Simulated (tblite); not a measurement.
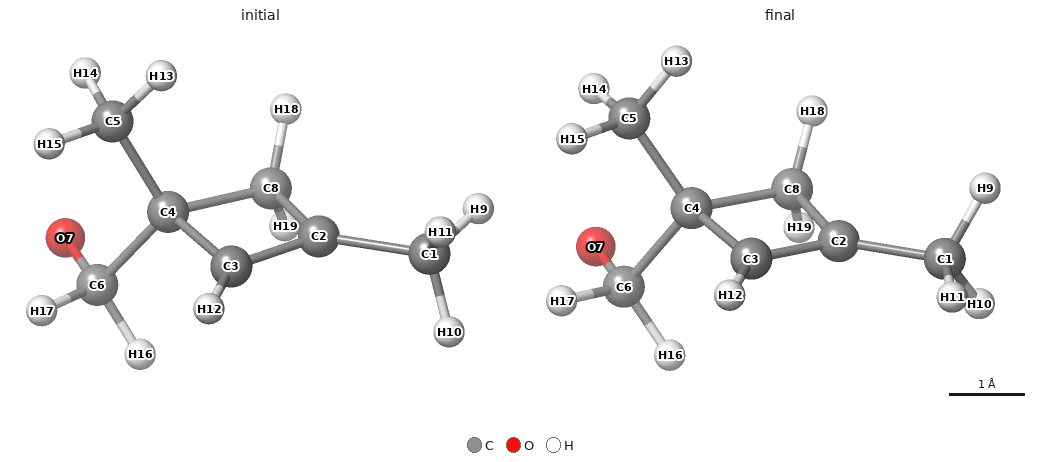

The structure of C7H11O (multiplicity 2) before (left) and after (right) a relaxation, at one scale.

Style: ball-and-stick. Shown from a free direction.

Theory: tblite 0.8.0, GFN2-xTB geometry optimisation, gas phase. 

Q: Describe what moved and what it gained.

A: Over 111 geometry steps the energy falls by 8.58 kcal/mol. The atom that moves furthest after the best rigid fit is H11 (0.89 Å). Largest moves by element: H 0.89 Å, O 0.19 Å, C 0.15 Å. Near-neighbour distances that change, for instance: C1–C2 1.558 → 1.477 Å, C3–C4 1.557 → 1.491 Å, C4–C6 1.580 → 1.618 Å, C4–C5 1.538 → 1.510 Å. Bond angles that change, for instance: H16–C6–H17 99.9° → 109.7°, C3–C4–C5 111.7° → 119.0°, C6–C4–C8 116.5° → 110.7°. Among other motions, torsion angles change about C1–C2 by about 50°. Cost: 0.8 s on 1 thread of AMD EPYC 7B13, with other jobs on the host.
